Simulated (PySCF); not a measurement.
**C4H11NOSi: density, localisation and related maps**

```yaml
atoms:
  - { symbol: C, position_ang: [2.7209, 0.6621, -0.6009] }
  - { symbol: O, position_ang: [1.4540, 0.3646, -1.1089] }
  - { symbol: Si, position_ang: [0.0555, 0.2873, -0.2878] }
  - { symbol: N, position_ang: [-0.0142, 1.5873, 0.8522] }
  - { symbol: C, position_ang: [-1.3829, -0.1404, -1.4575] }
  - { symbol: C, position_ang: [-1.8541, -1.2382, -0.4840] }
  - { symbol: C, position_ang: [-0.6375, -1.3251, 0.4595] }
  - { symbol: H, position_ang: [2.6705, 1.4793, 0.1200] }
  - { symbol: H, position_ang: [3.1465, -0.2135, -0.1063] }
  - { symbol: H, position_ang: [3.3591, 0.9498, -1.4371] }
  - { symbol: H, position_ang: [0.2983, 2.4974, 0.5517] }
  - { symbol: H, position_ang: [-0.8303, 1.6809, 1.4341] }
  - { symbol: H, position_ang: [-1.0866, -0.5505, -2.4188] }
  - { symbol: H, position_ang: [-2.1358, 0.6202, -1.6467] }
  - { symbol: H, position_ang: [-2.0872, -2.1807, -0.9769] }
  - { symbol: H, position_ang: [-2.7391, -0.9130, 0.0614] }
  - { symbol: H, position_ang: [-0.0412, -2.2119, 0.2569] }
  - { symbol: H, position_ang: [-0.9047, -1.3493, 1.5126] }
```

Geometry: GFN2-xTB.

All numbers below come from PySCF, PBE0/def2-SVPD, SCF density, gas phase.

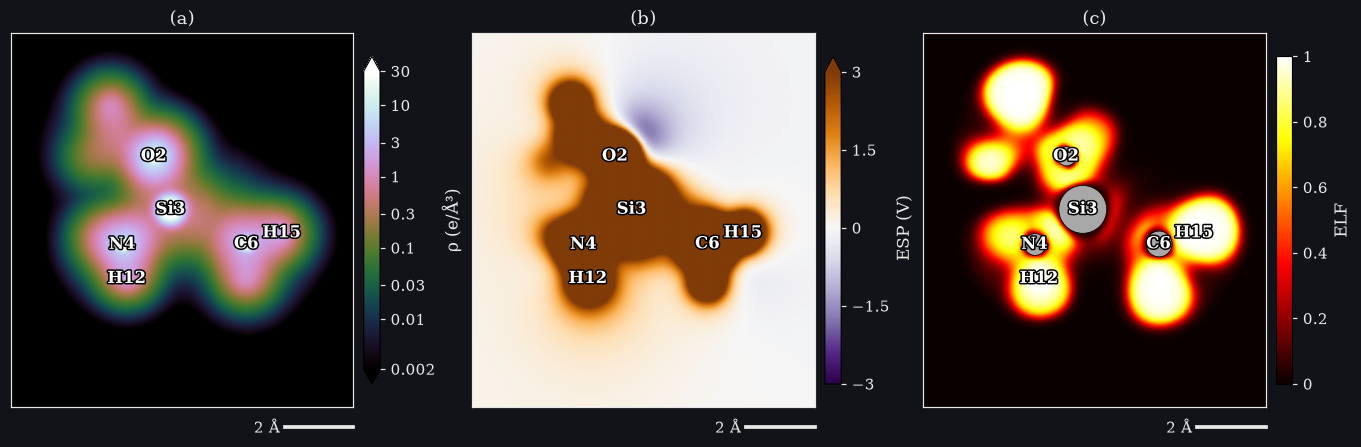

Figure 1. (a) electron density; (b) molecular electrostatic potential; (c) ELF on the plane of atoms O2, Si3 and N4. Grey discs cover the atomic cores in the ELF map.

**Describe what can be read from this map.**

- Atoms in the plane: O, Si, N, C and H.
- Si–O (1.62 Å): ρ at the midpoint is about 1.2 e/Å³; the ELF peaks at about 0.85 between the atoms (a polar covalent bond).
- Si–N (1.73 Å): ρ is about 1.1 e/Å³ halfway; the ELF peaks at about 0.90 between the atoms: a polar covalent bond.
- N–H (1.01 Å): ρ at the midpoint is about 2.8 e/Å³; the ELF climbs to about 1 towards the hydrogen, as it does in any bond to H; a covalent bond by its length.
- C–H (1.09 Å): ρ is about 2 e/Å³ halfway; the ELF climbs to about 1 towards the hydrogen: a covalent bond by its length.
- The ELF also peaks beside O2, away from the bonds: lone-pair regions.
- In this plane, outside the dense part of the molecule, the potential is most negative (−1.7 V) near O2.

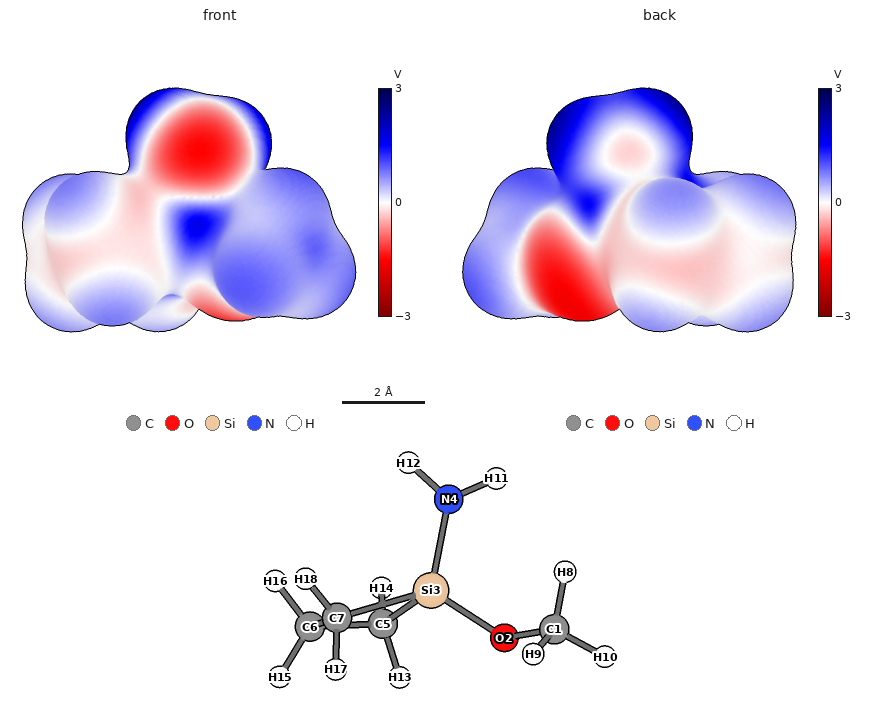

Figure 2. The molecular electrostatic potential painted on the density surface at 0.004 e/bohr³, seen from the front and from behind; red is negative and blue positive. The bare structure is drawn below in the same view.

**Which sites attract a positive test charge, and which a negative one?**

A positive charge is drawn to the negative regions and a negative charge to the positive ones. The most negative region (about −1.5 V) lies over O2 and N4, the most positive (about +2.3 V) over H11 and H12.

**What dipole moment does the calculation give?**

Its dipole moment is 1.47 D.

Run time: the TDDFT PBE0/def2-SVPD run behind this (18 atoms in its input) took 1.8 min of wall time on one thread of Arm Neoverse N1, with a peak memory of 1 GiB. The host was shared, so the time is rough.
